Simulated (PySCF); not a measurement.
# CH8Si2: geometry relaxation

The run: geometry relaxation of CH8Si2, SMILES C[SiH2][SiH3]. Method and program: PBE0-D3(BJ)/def2-SVP geometry optimisation, gas phase (PySCF 2.14.0).

It belongs to a series of runs on one base structure; here: H on Si replaced by CH3.

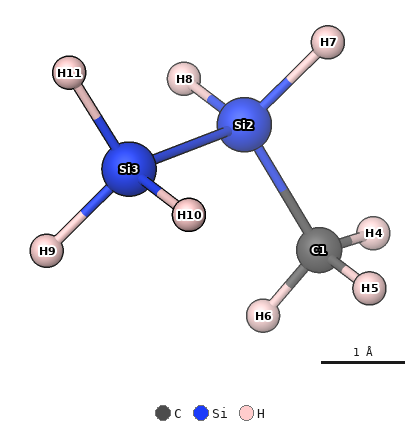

*The structure as given in the input (ball-and-stick view, seen at a tilt; atoms are numbered from 1 in the order of the input).*

Bond lengths as drawn: C–H 1.07 to 1.10 Å, C–Si 1.87 Å, H–Si 1.45 to 1.48 Å and Si–Si 2.30 Å.

### Input file
```
{"job": {"xc": "PBE0", "basis": "def2-SVP", "d3": "d3bj", "grid": 1, "shake": 0.01, "kind": "geom"}, "charge": 0, "multiplicity": 1}
C     -1.550460     0.679970     0.078200
Si    -0.373900    -0.765770     0.209170
Si     1.775920    -0.090670    -0.249410
H     -2.561170     0.409610     0.278490
H     -1.313870     1.487260     0.764570
H     -1.555770     1.140970    -0.925790
H     -0.511520    -1.326500     1.562820
H     -0.830570    -1.797170    -0.717620
H      1.940540     0.477840    -1.568820
H      2.266010     0.947970     0.690530
H      2.752890    -1.189330    -0.137800
```

The first line tells a small driver script what to run in PySCF; the rest is the geometry in Å.

Machine: 1 CPU thread, shared host.

Launched with:
```bash
OMP_NUM_THREADS=1 python <driver script> task.json out
```

### The program's output
```
step   0  E = -621.38612470  max force = 0.023871
step   1  E = -621.39131307  max force = 0.005211
step   2  E = -621.39147039  max force = 0.001539
step   3  E = -621.39148866  max force = 0.000217
step   4  E = -621.39149045  max force = 0.000132
optimisation converged
```

### Trajectory as extended XYZ (Å, eV, eV/Å), 5 frames, from step=0 to step=4
```
11
Properties=species:S:1:pos:R:3:forces:R:3 step=0 energy=-16908.77771
C    -1.5505    0.6800    0.0782    0.6697   0.7288  -0.7878
Si   -0.3739   -0.7658    0.2092   -0.4830   0.4460   0.1540
Si    1.7759   -0.0907   -0.2494    0.4926  -0.1069   0.6428
H    -2.5612    0.4096    0.2785   -1.2275  -0.5673   0.2922
H    -1.3139    1.4873    0.7646    0.2879   0.3176   0.4385
H    -1.5558    1.1410   -0.9258    0.1377  -0.1683   0.0062
H    -0.5115   -1.3265    1.5628    0.1716  -0.2183   0.4746
H    -0.8306   -1.7972   -0.7176   -0.0536  -0.5599  -0.5214
H     1.9405    0.4778   -1.5688   -0.0876   0.3503  -0.9868
H     2.2660    0.9480    0.6905   -0.1052   0.2126   0.2703
H     2.7529   -1.1893   -0.1378    0.1974  -0.4348   0.0174
11
Properties=species:S:1:pos:R:3:forces:R:3 step=1 energy=-16908.91889
C    -1.5504    0.9074    0.1831   -0.2680  -0.0446   0.1642
Si   -0.3991   -0.5732    0.3569    0.0805  -0.1562  -0.0338
Si    1.8319    0.0260   -0.0590   -0.0833   0.1040  -0.0853
H    -2.5984    0.6182    0.3902    0.1853   0.0122  -0.0353
H    -1.2841    1.7127    0.8836    0.0532  -0.0089   0.0238
H    -1.5120    1.3175   -0.8334    0.0355   0.0290  -0.1344
H    -0.4627   -1.1576    1.7373   -0.0577   0.0355  -0.0311
H    -0.7880   -1.6543   -0.6117   -0.0122   0.0588   0.0589
H     1.9501    0.6107   -1.4375    0.0261  -0.0206   0.0785
H     2.2441    1.0675    0.9344    0.0533   0.0095  -0.0165
H     2.7653   -1.1368    0.0469   -0.0127  -0.0188   0.0110
11
Properties=species:S:1:pos:R:3:forces:R:3 step=2 energy=-16908.92317
C    -1.5492    0.9042    0.1853   -0.0792   0.0383   0.0036
Si   -0.4002   -0.5775    0.3564    0.0577  -0.0514  -0.0077
Si    1.8276    0.0333   -0.0614   -0.0338   0.0351  -0.0090
H    -2.5919    0.6141    0.3913    0.0270  -0.0017  -0.0075
H    -1.2746    1.7045    0.8894    0.0198  -0.0091  -0.0026
H    -1.5056    1.3149   -0.8352    0.0104  -0.0038   0.0104
H    -0.4791   -1.1547    1.7366   -0.0194   0.0058   0.0017
H    -0.7963   -1.6536   -0.6083   -0.0033   0.0023   0.0070
H     1.9551    0.6136   -1.4365    0.0064  -0.0002   0.0090
H     2.2565    1.0746    0.9262    0.0170  -0.0023  -0.0106
H     2.7542   -1.1352    0.0473   -0.0026  -0.0130   0.0057
11
Properties=species:S:1:pos:R:3:forces:R:3 step=3 energy=-16908.92367
C    -1.5497    0.9043    0.1867   -0.0053   0.0094  -0.0086
Si   -0.3999   -0.5794    0.3563    0.0112   0.0005   0.0030
Si    1.8258    0.0361   -0.0630   -0.0035   0.0014   0.0047
H    -2.5914    0.6145    0.3917   -0.0088  -0.0014   0.0020
H    -1.2700    1.7013    0.8923    0.0049  -0.0027   0.0004
H    -1.5030    1.3163   -0.8330    0.0020   0.0017   0.0063
H    -0.4860   -1.1539    1.7371   -0.0017  -0.0006   0.0017
H    -0.7975   -1.6551   -0.6072    0.0025  -0.0048  -0.0023
H     1.9563    0.6136   -1.4382   -0.0019   0.0008  -0.0054
H     2.2638    1.0771    0.9205    0.0028  -0.0015  -0.0027
H     2.7481   -1.1365    0.0477   -0.0022  -0.0030   0.0008
11
Properties=species:S:1:pos:R:3:forces:R:3 step=4 energy=-16908.92372
C    -1.5499    0.9051    0.1875    0.0025  -0.0024  -0.0052
Si   -0.3999   -0.5792    0.3566   -0.0025   0.0068   0.0024
Si    1.8254    0.0359   -0.0639    0.0021  -0.0019   0.0018
H    -2.5919    0.6158    0.3923   -0.0037   0.0010   0.0013
H    -1.2687    1.7006    0.8942    0.0008  -0.0005   0.0018
H    -1.5023    1.3186   -0.8315    0.0004   0.0018   0.0029
H    -0.4870   -1.1535    1.7376    0.0008  -0.0005   0.0005
H    -0.7966   -1.6554   -0.6069    0.0024  -0.0021  -0.0010
H     1.9551    0.6118   -1.4400   -0.0022  -0.0008  -0.0027
H     2.2668    1.0770    0.9179    0.0007  -0.0006  -0.0012
H     2.7456   -1.1385    0.0471   -0.0013  -0.0008  -0.0005
```

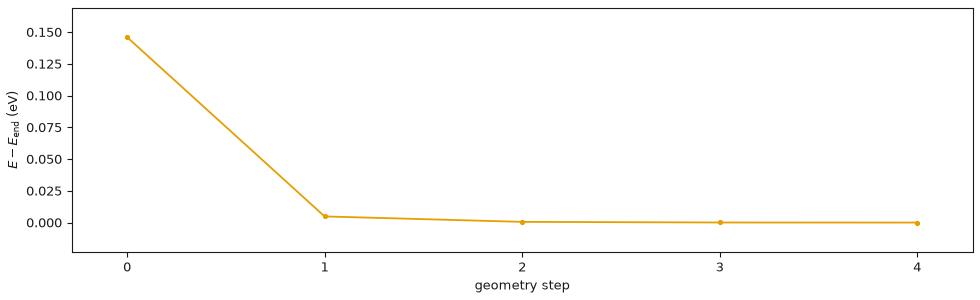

*Progress of the relaxation, step by step (steps are counted from 0).*

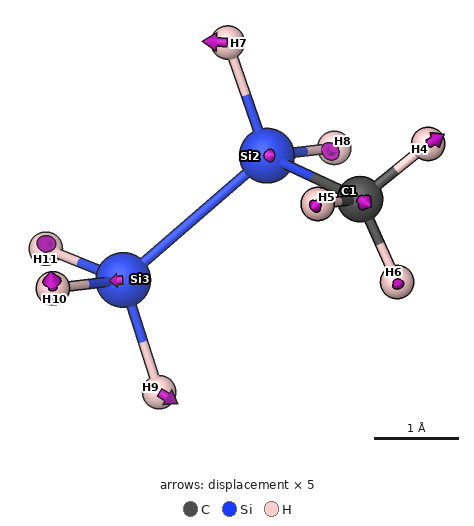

*The starting structure with the displacements as pink arrows, magnified 5 times (ball-and-stick view, seen at a tilt). The two geometries are laid on each other by the best rigid fit.*

The energy falls by 0.146 eV in 4 geometry steps. The largest force component goes from 1.2 to 0.0068 eV/Å. The largest move after the best rigid fit is that of H7, 0.064 Å. Largest moves by element: H 0.064 Å, C 0.046 Å, Si 0.036 Å. Among the contacts that change: Si3–H9 1.446 → 1.497 Å, Si2–Si3 2.300 → 2.347 Å, Si2–H8 1.460 → 1.498 Å, C1–H4 1.065 → 1.101 Å. Among the angles that change: Si3–Si2–H7 112.5° → 108.7°, Si2–Si3–H9 113.8° → 110.3°, Si3–Si2–H8 111.9° → 108.9°. (Atoms are counted from 1 in the order of the input.)

### Summary

- outcome: converged
- total energy: −621.391490 hartree
- dipole moment: 0.91 D
- point group: Cs
- wall time: 9.9 s
- peak memory: 0.44 GiB

Hardware: one thread of Arm Neoverse V2. The machine was shared with other jobs.
